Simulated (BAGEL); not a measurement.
**Si2H4OF2 (SMILES O[SiH](F)[SiH2]F): B3LYP/def2-SVP (density fitting with cc-pvqz-jkfit)**

What is the energy change on altering one bond length of Si2H4OF2 at B3LYP/def2-SVP (density fitting with cc-pvqz-jkfit)? 

The results are computed with BAGEL 1.2.2.

## Step 1: Starting point

Si2H4OF2: 9 atoms, total charge 0, spin state singlet. As SMILES, `O[SiH](F)[SiH2]F`. Geometry: relaxed at PBE0-D4/def2-TZVP. This is one conformer, not always the lowest.

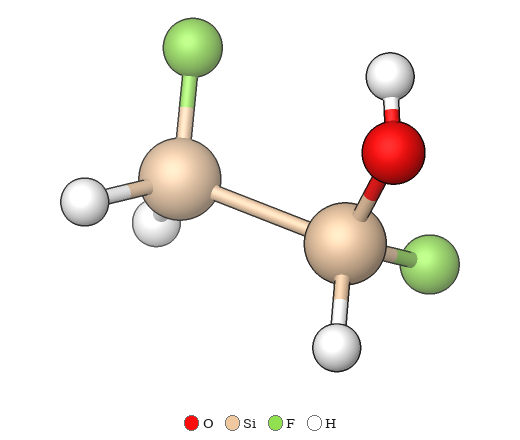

The structure, seen from a chosen angle (oxygen red, silicon light orange, fluorine green, hydrogen white).

## Step 2: The energy at B3LYP/def2-SVP (density fitting with cc-pvqz-jkfit)

The input, job.json:

```json
{ "bagel": [

{
  "title": "molecule",
  "basis": "svp",
  "df_basis": "cc-pvqz-jkfit",
  "angstrom": "true",
  "geometry": [
    { "atom": "O", "xyz": [       0.844300,       1.766700,      -0.485000 ] },
    { "atom": "Si", "xyz": [       0.969400,       0.137800,      -0.453100 ] },
    { "atom": "F", "xyz": [       0.986700,      -0.459700,      -1.938500 ] },
    { "atom": "Si", "xyz": [      -0.894000,      -0.772400,       0.668300 ] },
    { "atom": "F", "xyz": [      -2.133900,       0.202600,       0.333800 ] },
    { "atom": "H", "xyz": [      -0.014200,       2.154900,      -0.665100 ] },
    { "atom": "H", "xyz": [       2.284600,      -0.163900,       0.153800 ] },
    { "atom": "H", "xyz": [      -1.253000,      -2.143900,       0.226600 ] },
    { "atom": "H", "xyz": [      -0.701500,      -0.768300,       2.142300 ] }
  ]
},

{
  "title": "ks",
  "xc_func": "b3lyp"
},

{
  "title": "print",
  "file": "orbitals.molden",
  "orbitals": "true"
}

]}
```

Launch:

```
$ BAGEL_NUM_THREADS=1 BAGEL job.json > job.out
```

Log:

```text
* using 1 threads per process

  ===============================================================
  ===============================================================

  *** Geometry ***

  { "atom" : "O", "xyz" : [      1.595496,      3.338579,     -0.916517 ] },
  { "atom" : "Si", "xyz" : [      1.831901,      0.260404,     -0.856235 ] },
  { "atom" : "F", "xyz" : [      1.864593,     -0.868707,     -3.663234 ] },
  { "atom" : "Si", "xyz" : [     -1.689415,     -1.459624,      1.262904 ] },
  { "atom" : "F", "xyz" : [     -4.032487,      0.382859,      0.630791 ] },
  { "atom" : "H", "xyz" : [     -0.026834,      4.072171,     -1.256857 ] },
  { "atom" : "H", "xyz" : [      4.317268,     -0.309726,      0.290640 ] },
  { "atom" : "H", "xyz" : [     -2.367827,     -4.051384,      0.428212 ] },
  { "atom" : "H", "xyz" : [     -1.325643,     -1.451877,      4.048360 ] },

  Number of auxiliary basis functions:      818

  Since a DF basis is specified, we compute 2- and 3-index integrals:
    o Being stored without compression. Storage requirement is 0.063 GB

  Number of basis functions:       98
  Number of electrons      :       58

    * METHOD: MOLECULE                             1.02

  *** Kohn-Sham DFT ***

    * Removing 16554 points whose weight is below 1.00e-10
    * Grid points: 117600

  === Nuclear Repulsion ===
   307.6913627647

       - DIIS with orbital gradients will be used.

  === KS iteration (b3lyp / svp) ===
      0       -825.31565605          0.11788904           0.83
      1       -796.06989371          0.14317673           0.80
      2       -812.01959433          0.15211051           0.79
      3       -847.05412271          0.08214254           0.78
      4       -852.28042511          0.05345060           0.78
      5       -855.93446812          0.01296817           0.79
      6       -856.01079601          0.01040443           0.78
      7       -856.08245959          0.00151101           0.91
      8       -856.08396386          0.00045703           0.78
      9       -856.08406288          0.00028579           0.80
     10       -856.08411637          0.00002921           0.85
     11       -856.08411690          0.00001336           0.77
     12       -856.08411700          0.00000604           0.77
     13       -856.08411702          0.00000057           0.77
     14       -856.08411702          0.00000022           0.78
     15       -856.08411702          0.00000016           0.80
     16       -856.08411702          0.00000004           0.78
     17       -856.08411702          0.00000002           0.78
     18       -856.08411702          0.00000001           0.79
     19       -856.08411702          0.00000000           0.77
    * SCF iteration converged.

    * Permanent dipole moment:
           (    0.113257,     0.055956,    -0.366703) a.u.

    * METHOD: KS                                  16.98

    * METHOD: PRINT                                0.02

  ===============================================================
```

Run time: 18 s. Hardware: 1 thread of Intel Xeon Platinum 8259CL at 2.50GHz (Skylake/Cascade Lake), shared host; peak memory 0.59 GiB.

## Step 3: The distorted shape at the same level

The input, input.json:

```json
{ "bagel": [

{
  "title": "molecule",
  "basis": "svp",
  "df_basis": "cc-pvqz-jkfit",
  "angstrom": true,
  "geometry": [
    { "atom": "O", "xyz": [       0.647016,       1.811956,      -0.576037 ] },
    { "atom": "Si", "xyz": [       0.772116,       0.183056,      -0.544137 ] },
    { "atom": "F", "xyz": [       0.789416,      -0.414444,      -2.029537 ] },
    { "atom": "Si", "xyz": [      -1.091284,      -0.727144,       0.577263 ] },
    { "atom": "F", "xyz": [      -2.331184,       0.247856,       0.242763 ] },
    { "atom": "H", "xyz": [      -0.211484,       2.200156,      -0.756137 ] },
    { "atom": "H", "xyz": [       2.284600,      -0.163900,       0.153800 ] },
    { "atom": "H", "xyz": [      -1.450284,      -2.098644,       0.135563 ] },
    { "atom": "H", "xyz": [      -0.898784,      -0.723044,       2.051263 ] }
  ]
},

{ "title": "ks", "xc_func": "b3lyp" },

{ "title": "print", "file": "orbitals.molden", "orbitals": true }

]}
```

Launch:

```
$ BAGEL_NUM_THREADS=1 BAGEL input.json > input.out
```

Log:

```text
* using 1 threads per process

  ===============================================================
  ===============================================================

  *** Geometry ***

  { "atom" : "O", "xyz" : [      1.222683,      3.424101,     -1.088552 ] },
  { "atom" : "Si", "xyz" : [      1.459088,      0.345926,     -1.028270 ] },
  { "atom" : "F", "xyz" : [      1.491780,     -0.783186,     -3.835269 ] },
  { "atom" : "Si", "xyz" : [     -2.062228,     -1.374103,      1.090869 ] },
  { "atom" : "F", "xyz" : [     -4.405299,      0.468380,      0.458756 ] },
  { "atom" : "H", "xyz" : [     -0.399647,      4.157692,     -1.428892 ] },
  { "atom" : "H", "xyz" : [      4.317268,     -0.309726,      0.290640 ] },
  { "atom" : "H", "xyz" : [     -2.740640,     -3.965862,      0.256177 ] },
  { "atom" : "H", "xyz" : [     -1.698456,     -1.366355,      3.876325 ] },

  Number of auxiliary basis functions:      818

  Since a DF basis is specified, we compute 2- and 3-index integrals:
    o Being stored without compression. Storage requirement is 0.063 GB

  Number of basis functions:       98
  Number of electrons      :       58

    * METHOD: MOLECULE                             1.05

  *** Kohn-Sham DFT ***

    * Removing 16369 points whose weight is below 1.00e-10
    * Grid points: 117785

  === Nuclear Repulsion ===
   306.6216874739

       - DIIS with orbital gradients will be used.

  === KS iteration (b3lyp / svp) ===
      0       -825.36781410          0.11752617           0.91
      1       -795.60311058          0.14423857           0.82
      2       -812.71525558          0.15150118           0.78
      3       -847.27861433          0.08061428           0.80
      4       -852.25184931          0.05316722           0.78
      5       -855.91809999          0.01306040           0.80
      6       -855.98719665          0.01117713           0.78
      7       -856.07079313          0.00141445           0.79
      8       -856.07196031          0.00074007           0.79
      9       -856.07227054          0.00035529           0.80
     10       -856.07235689          0.00003169           0.79
     11       -856.07235775          0.00001052           0.78
     12       -856.07235782          0.00000631           0.79
     13       -856.07235784          0.00000081           0.79
     14       -856.07235784          0.00000019           0.78
     15       -856.07235784          0.00000016           0.78
     16       -856.07235784          0.00000005           0.78
     17       -856.07235784          0.00000001           0.78
    * SCF iteration converged.

    * Permanent dipole moment:
           (    0.263764,     0.042051,    -0.331616) a.u.

    * METHOD: KS                                  15.45

    * METHOD: PRINT                                0.02

  ===============================================================
```

Wall time 17 s (1 thread of Intel Xeon Platinum 8259CL at 2.50GHz (Skylake/Cascade Lake), shared host); peak memory 0.59 GiB.

## Step 4: Outcome

Level: B3LYP/def2-SVP (density fitting with cc-pvqz-jkfit).

| quantity | value |
| --- | --- |
| first shape: total energy | -856.08412 Eh |
| first shape: dipole moment | 0.99 D |
| first shape: HOMO energy | -7.91 eV |
| first shape: LUMO energy | -0.88 eV |
| first shape: HOMO–LUMO gap | 7.02 eV |
| distorted shape: total energy | -856.07236 Eh |
| distorted shape: dipole moment | 1.08 D |
| distorted shape: HOMO energy | -7.88 eV |
| distorted shape: LUMO energy | -0.96 eV |
| distorted shape: HOMO–LUMO gap | 6.92 eV |
| energy change with the Si2–H7 bond stretched from 1.480 to 1.702 Å | 0.320 eV |

What this shows: With the Si2–H7 bond stretched from 1.480 to 1.702 Å the energy rises by 0.32 eV (7.4 kcal/mol). The first shape isn't relaxed at this level, so the change isn't measured from a minimum.
